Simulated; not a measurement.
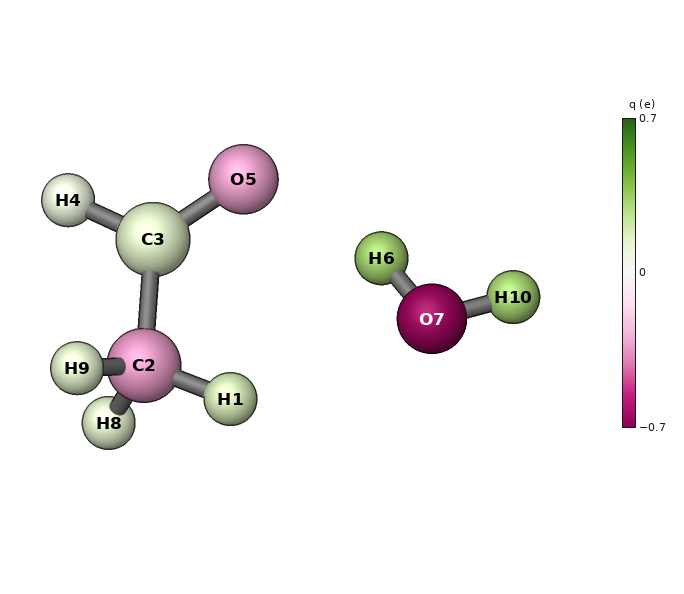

Atoms are coloured by their Mulliken charges. The computed structure is the end point of a PBE0-D4/def2-TZVP optimisation. Properties computed with RKS PBE0-D4/def2-TZVP.

> Which atom carries the highest charge (most positive or least negative)?

H6 (0.33 e).

> And the lowest?

O7 (−0.67 e).

Give the Mulliken charges atom by atom.

```json
{"atom": "H1", "value (e)": "0.18"}
{"atom": "C2", "value (e)": "−0.34"}
{"atom": "C3", "value (e)": "0.15"}
{"atom": "H4", "value (e)": "0.09"}
{"atom": "O5", "value (e)": "−0.32"}
{"atom": "H6", "value (e)": "0.33"}
{"atom": "O7", "value (e)": "−0.67"}
{"atom": "H8", "value (e)": "0.14"}
{"atom": "H9", "value (e)": "0.14"}
{"atom": "H10", "value (e)": "0.31"}
```

Mulliken values depend strongly on the basis set and can even reverse the polarity of a bond.

The PBE0-D4/def2-TZVP run behind this (10 atoms in its input) took 32 s of wall time on 4 threads (processor not recorded). The program was a development build.
